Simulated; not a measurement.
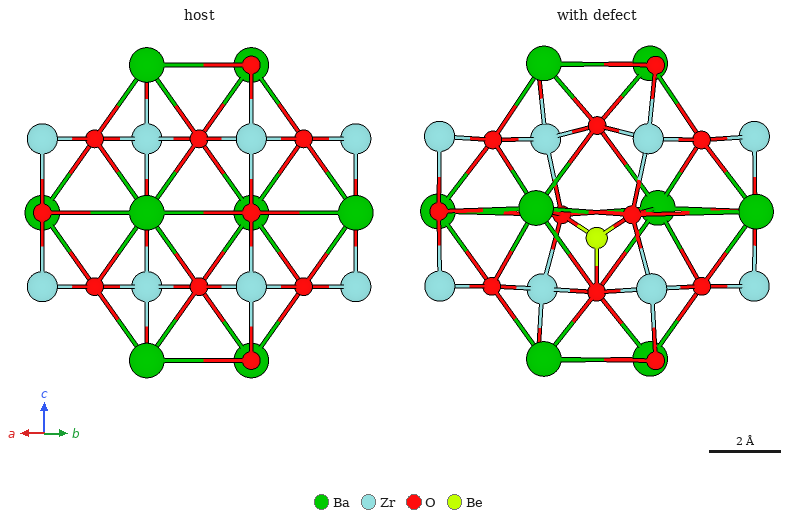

Left: perfect BaZrO₃. Right: the same region with one point defect, after relaxing the atoms in a supercell of 40 sites. Style: ball-and-stick. Shown: the atoms within 5.4 Å of one point, in a slice 3.4 Å thick across the line of sight, along [110].

Theory: DFT, PBEsol, PAW, plane waves. (plane-wave cutoff 420 eV; k-point mesh 1 × 1 × 1; mesh shifted by (0.25, 0.25, 0.25); no spin polarisation) Fermi-Dirac smearing of 0.01 eV. A uniform background neutralises the charged cell. The axes drawn are those of the host's conventional cell.

What kind of defect was made?

An extra beryllium atom is put between the host's atoms (an interstitial).

The charge state of the cell is +2.

How does the lattice respond?

The Be atom starts with 4 O at 2.09 Å, 2 Ba at 2.09 Å around its place and ends with 3 O at 1.54 to 1.55 Å. Of the host's atoms, an oxygen atom moves furthest from its site, by 0.69 Å. The Be atom itself moves 0.68 Å from where it was put.

Limits of the set-up: the periodic images lie only 8.4 Å apart, so the values are limited by the cell's size; the cell is charged, on a uniform background, and energies carry no finite-size correction.

Run time: the PBEsol relaxation behind this (41 atoms in its input) needed 57 s on 7 threads of Arm Neoverse V2. The command was `dft run in.yaml --threads 7 --pin off --max-ram 13300MiB --runs-dir r --events-out ev --progress --plain`. The machine was shared with other jobs. The program was a development build.
